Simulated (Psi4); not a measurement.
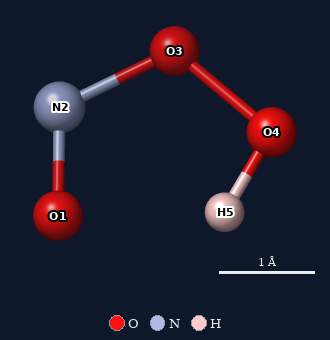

The input geometry (ball-and-stick view, seen at a tilt; atoms are numbered from 1 in the order of the input). Bond lengths as drawn: H–O 0.98 Å, N–O 1.18 to 1.35 Å and O–O 1.40 Å.

**Run report: NHO3, single-point calculation**

- system: NHO3 (peroxynitrous acid)
- method: B2PLYP/6-311+G**, RKS (Psi4 1.11)

The geometry comes from this level: PBE0-D4/def2-TZVP.

## The input (job.json)
```
{
  "schema_name": "qcschema_input",
  "schema_version": 1,
  "molecule": {
    "schema_name": "qcschema_molecule",
    "schema_version": 2,
    "symbols": ["O", "N", "O", "O", "H"],
    "geometry": [0.25766416, -1.57850713, 1.85015526, -1.64740654, -1.18731492, 0.75738333, -1.46470782, 0.54524268, -1.11304869, 0.96111471, 1.56257674, -1.41266476, 1.8933544, 0.65800264, -0.08178735],
    "molecular_charge": 0,
    "molecular_multiplicity": 1,
    "fix_symmetry": "c1",
    "fix_com": true,
    "fix_orientation": true
  },
  "driver": "energy",
  "model": {
    "method": "b2plyp",
    "basis": "6-311+G**"
  },
  "keywords": {
    "puream": true,
    "e_convergence": 1e-09,
    "d_convergence": 1e-08,
    "scf_type": "pk",
    "dft_radial_points": 99,
    "dft_spherical_points": 590,
    "num_frozen_docc": 4
  }
}
```

Machine: 1 thread of AMD EPYC (Zen 5), 24 GiB of memory available, shared host.

Command:
```bash
psi4 --qcschema job.json -n 1 --memory 2200MB
```

## Output
```
Psi4 1.11 release

   => Loading Basis Set <=

    Name: 6-311+G**
    Role: ORBITAL
    Keyword: BASIS

         ---------------------------------------------------------
                                   SCF
                              RKS Reference
                        1 Threads,   2098 MiB Core
         ---------------------------------------------------------

  ==> Geometry <==

    Molecular point group: c1
    Full point group: C1

    Geometry (in Bohr), charge = 0, multiplicity = 1:

       Center              X                  Y                   Z               Mass
    ------------   -----------------  -----------------  -----------------  -----------------
         O            0.257664160000    -1.578507130000     1.850155260000    15.994914619570
         N           -1.647406540000    -1.187314920000     0.757383330000    14.003074004430
         O           -1.464707820000     0.545242680000    -1.113048690000    15.994914619570
         O            0.961114710000     1.562576740000    -1.412664760000    15.994914619570
         H            1.893354400000     0.658002640000    -0.081787350000     1.007825032230

  Running in c1 symmetry.

  Rotational constants: A =      0.66438  B =      0.27423  C =      0.19411 [cm^-1]
  Rotational constants: A =  19917.59463  B =   8221.12575  C =   5819.20741 [MHz]
  Nuclear repulsion =  124.505206427260205

  Charge       = 0
  Multiplicity = 1
  Electrons    = 32
  Nalpha       = 16
  Nbeta        = 16

  ==> Algorithm <==

  SCF Algorithm Type is PK.
  DIIS enabled.
  MOM disabled.
  Fractional occupation disabled.
  Guess Type is SAD.
  Energy threshold   = 1.00e-09
  Density threshold  = 1.00e-08
  Integral threshold = 1.00e-12

  ==> Primary Basis <==

  Basis Set: 6-311+G**
    Blend: 6-311+G**
    Number of shells: 44
    Number of basis functions: 94
    Number of Cartesian functions: 98
    Spherical Harmonics?: true
    Max angular momentum: 2

  ==> DFT Potential <==

   => LibXC <=

    Version 7.1.2

   => Composite Functional: B2PLYP <=

    B2PLYP Double Hybrid Exchange-Correlation Functional

    Deriv               =              1
    GGA                 =           TRUE
    Meta                =          FALSE

    Exchange Hybrid     =           TRUE
    MP2 Hybrid          =           TRUE

   => Exchange Functionals <=

    0.4700     XC_GGA_X_B88

   => Exact (HF) Exchange <=

    0.5300               HF

   => Correlation Functionals <=

    0.7300     XC_GGA_C_LYP

   => MP2 Correlation <=

    0.2700       MP2

   => LibXC Density Thresholds  <==

    XC_GGA_C_LYP:  1.00E-14
    XC_GGA_X_B88:  1.00E-15

   => Molecular Quadrature <=

    Radial Scheme          =       TREUTLER
    Pruning Scheme         =           NONE
    Nuclear Scheme         =       TREUTLER

    Blocking Scheme        =         OCTREE
    BS radius alpha        =              1
    Pruning alpha          =              1
    Radial Points          =             99
    Spherical Points       =            590
    Total Points           =         283274
    Total Blocks           =           2114
    Max Points             =            256
    Max Functions          =             94
    Weights Tolerance      =       1.00E-15

  ==> Integral Setup <==

  Using in-core PK algorithm.
   Calculation information:
      Number of atoms:                   5
      Number of AO shells:              44
      Number of primitives:             82
      Number of atomic orbitals:        98
      Number of basis functions:        94

      Integral cutoff                 1.00e-12
      Number of threads:                 1

  Performing in-core PK
  Using 19940690 doubles for integral storage.
  We computed 464197 shell quartets total.
  Whereas there are 490545 unique shell quartets.

  ==> DiskJK: Disk-Based J/K Matrices <==

    J tasked:                  Yes
    K tasked:                  Yes
    wK tasked:                  No
    Memory [MiB]:              913
    Schwarz Cutoff:          1E-12

  Cached 100.0% of DFT collocation blocks in 0.644 [GiB].

  Minimum eigenvalue in the overlap matrix is 7.9455831980E-04.
  Reciprocal condition number of the overlap matrix is 1.0065965317E-04.
    Using symmetric orthogonalization.

  ==> Pre-Iterations <==

  SCF Guess: Superposition of Atomic Densities via on-the-fly atomic UHF (no occupation information).

   -------------------------
    Irrep   Nso     Nmo
   -------------------------
     A         94      94
   -------------------------
    Total      94      94
   -------------------------

  ==> Iterations <==

                        Total Energy        Delta E     RMS |[F,P]|

   @RKS iter SAD:  -279.90705791643734   -2.79907e+02   0.00000e+00
   @RKS iter   1:  -280.33918172614011   -4.32124e-01   5.64174e-03 ADIIS/DIIS
   @RKS iter   2:  -280.26760674126496    7.15750e-02   7.55702e-03 ADIIS/DIIS
   @RKS iter   3:  -280.43059209808081   -1.62985e-01   1.27143e-03 ADIIS/DIIS
   @RKS iter   4:  -280.43522253684580   -4.63044e-03   5.36576e-04 ADIIS/DIIS
   @RKS iter   5:  -280.43614147840964   -9.18942e-04   1.31324e-04 ADIIS/DIIS
   @RKS iter   6:  -280.43625103205039   -1.09554e-04   4.67486e-05 DIIS
   @RKS iter   7:  -280.43626466741523   -1.36354e-05   2.06242e-05 DIIS
   @RKS iter   8:  -280.43626790317609   -3.23576e-06   1.09202e-05 DIIS
   @RKS iter   9:  -280.43626856080522   -6.57629e-07   1.81133e-06 DIIS
   @RKS iter  10:  -280.43626858149725   -2.06920e-08   3.66539e-07 DIIS
   @RKS iter  11:  -280.43626858239617   -8.98922e-10   6.64307e-08 DIIS
   @RKS iter  12:  -280.43626858243425   -3.80851e-11   1.10992e-08 DIIS
   @RKS iter  13:  -280.43626858243545   -1.19371e-12   4.71980e-09 DIIS
  Energy and wave function converged.

  ==> Post-Iterations <==

   Electrons on quadrature grid:
      Ntotal   =   31.9999999764 ; deviation = -2.363e-08

    Orbital Energies [Eh]
    ---------------------

    Doubly Occupied:

       1A    -19.893357     2A    -19.847572     3A    -19.834899
       4A    -15.075311     5A     -1.460156     6A     -1.326812
       7A     -1.127957     8A     -0.824526     9A     -0.726247
      10A     -0.651294    11A     -0.647080    12A     -0.534251
      13A     -0.528697    14A     -0.526519    15A     -0.408326
      16A     -0.398796

    Virtual:

      17A     -0.045424    18A      0.038153    19A      0.078324
      20A      0.110307    21A      0.114367    22A      0.116876
      23A      0.163639    24A      0.186515    25A      0.199164
      26A      0.200652    27A      0.218757    28A      0.229321
      29A      0.246803    30A      0.271336    31A      0.293572
      32A      0.310922    33A      0.326794    34A      0.354980
      35A      0.387263    36A      0.397798    37A      0.494943
      38A      0.564249    39A      0.792727    40A      0.794288
      41A      0.859960    42A      0.969258    43A      1.041786
      44A      1.048567    45A      1.073452    46A      1.084120
      47A      1.108997    48A      1.160134    49A      1.166564
      50A      1.206634    51A      1.285163    52A      1.415408
      53A      1.480040    54A      1.584277    55A      1.668877
      56A      1.828663    57A      1.842923    58A      1.897493
      59A      1.957481    60A      2.133471    61A      2.277319
      62A      2.505277    63A      2.578021    64A      2.646392
      65A      2.762492    66A      2.805550    67A      2.856283
      68A      3.058788    69A      3.128330    70A      3.198078
      71A      3.266274    72A      3.307170    73A      3.418114
      74A      3.443493    75A      3.647629    76A      3.754875
      77A      3.822736    78A      3.936797    79A      3.984693
      80A      4.261647    81A      4.579951    82A      4.981635
      83A      5.036322    84A      5.113574    85A      5.179719
      86A      5.241968    87A      5.509090    88A      5.598950
      89A      5.885263    90A      6.277984    91A     35.892112
      92A     50.419147    93A     50.447527    94A     50.531390

    Final Occupation by Irrep:
              A
    DOCC [    16 ]
    NA   [    16 ]
    NB   [    16 ]

  @RKS Final Energy:  -280.43626858243545

   => Energetics <=

    Nuclear Repulsion Energy =            124.5052064272602053
    One-Electron Energy =                -630.9258753606111441
    Two-Electron Energy =                 241.7355535325308722
    DFT Exchange-Correlation Energy =     -15.7511531816153632
    Empirical Dispersion Energy =           0.0000000000000000
    VV10 Nonlocal Energy =                  0.0000000000000000
    Total Energy =                       -280.4362685824354458

Computation Completed

Properties will be evaluated at   0.000000,   0.000000,   0.000000 [a0]

Properties computed using the SCF density matrix

 Multipole Moments:

 ------------------------------------------------------------------------------------
     Multipole            Electronic (a.u.)      Nuclear  (a.u.)        Total (a.u.)
 ------------------------------------------------------------------------------------

 L = 1.  Multiply by 2.5417464519 to convert [e a0] to [Debye]
 Dipole X            :         11.9056404          -11.6059230            0.2997174
 Dipole Y            :          3.2812009           -3.4187035           -0.1375026
 Dipole Z            :          0.4413767           -0.1845696            0.2568072
 Magnitude           :                                                    0.4179563

 ------------------------------------------------------------------------------------

	total time  =          7 seconds =       0.12 minutes

   => Loading Basis Set <=

    Name: (6-311+G** AUX)
    Role: RIFIT
    Keyword: DF_BASIS_MP2

	 --------------------------------------------------------
	                          DF-MP2
	      2nd-Order Density-Fitted Moller-Plesset Theory
	              RMP2 Wavefunction,   1 Threads

	 --------------------------------------------------------

   => Auxiliary Basis Set <=

  Basis Set: (6-311+G** AUX)
    Blend: HEAVY-AUG-CC-PVTZ-RI
    Number of shells: 122
    Number of basis functions: 454
    Number of Cartesian functions: 579
    Spherical Harmonics?: true
    Max angular momentum: 4

	 --------------------------------------------------------
	                 NBF =    94, NAUX =   454
	 --------------------------------------------------------
	   CLASS    FOCC     OCC    AOCC    AVIR     VIR    FVIR
	   PAIRS       4      16      12      78      78       0
	 --------------------------------------------------------

	-----------------------------------------------------------
	 ==================> DF-MP2 Energies <====================
	-----------------------------------------------------------
	 Reference Energy          =    -280.4362685824354458 [Eh]
	 Singles Energy            =      -0.0000000000000000 [Eh]
	 Same-Spin Energy          =      -0.2750916403761493 [Eh]
	 Opposite-Spin Energy      =      -0.7226633402646360 [Eh]
	 Correlation Energy        =      -0.9977549806407853 [Eh]
	 Total Energy              =    -281.4340235630762095 [Eh]
	-----------------------------------------------------------
	 ================> DF-SCS-MP2 Energies <==================
	-----------------------------------------------------------
	 SCS Same-Spin Scale       =       0.3333333333333333 [-]
	 SCS Opposite-Spin Scale   =       1.2000000000000000 [-]
	 SCS Same-Spin Energy      =      -0.0916972134587164 [Eh]
	 SCS Opposite-Spin Energy  =      -0.8671960083175632 [Eh]
	 SCS Correlation Energy    =      -0.9588932217762796 [Eh]
	 SCS Total Energy          =    -281.3951618042117389 [Eh]
	-----------------------------------------------------------

    B2PLYP Energy Summary
    ---------------------
    DFT Reference Energy                  =  -280.4362685824354458
    Scaled MP2 Correlation                =    -0.2693938447730120
    @Final double-hybrid DFT total energy =  -280.7056624272084377

	total time  =          0 seconds =       0.00 minutes

    Psi4 run time: 0:00:06.81
```

## File result.json
```
{
 "driver": "energy",
 "model": {
  "method": "b2plyp",
  "basis": "6-311+G**"
 },
 "success": true,
 "return_result": -280.70566242720844,
 "properties": {
  "calcinfo_nbasis": 94,
  "calcinfo_nmo": 94,
  "calcinfo_nalpha": 16,
  "calcinfo_nbeta": 16,
  "calcinfo_natom": 5,
  "nuclear_repulsion_energy": 124.5052064272602,
  "return_energy": -280.70566242720844,
  "scf_one_electron_energy": -630.9258753606111,
  "scf_two_electron_energy": 241.73555353253087,
  "scf_xc_energy": -15.751153181615363,
  "scf_dipole_moment": [0.2997174401130742, -0.13750258161404183, 0.2568071868185921],
  "scf_total_energy": -280.43626858243545,
  "scf_iterations": 13
 }
}
```

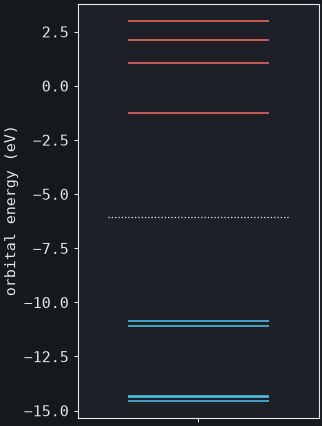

Orbital energies near the frontier; the dotted line parts filled from empty levels, and levels within 0.02 eV of each other stand side by side. Highest filled −10.85 eV, lowest empty −1.24 eV, 9.61 eV apart.

## Results in brief

| quantity | value |
| --- | --- |
| outcome | converged |
| total energy | −280.705662 hartree |
| SCF energy | −280.436269 hartree |
| basis functions | 94 |
| HOMO | −10.85 eV |
| LUMO | −1.24 eV |
| wall time | 7.5 s |
| peak memory | 1 GiB |
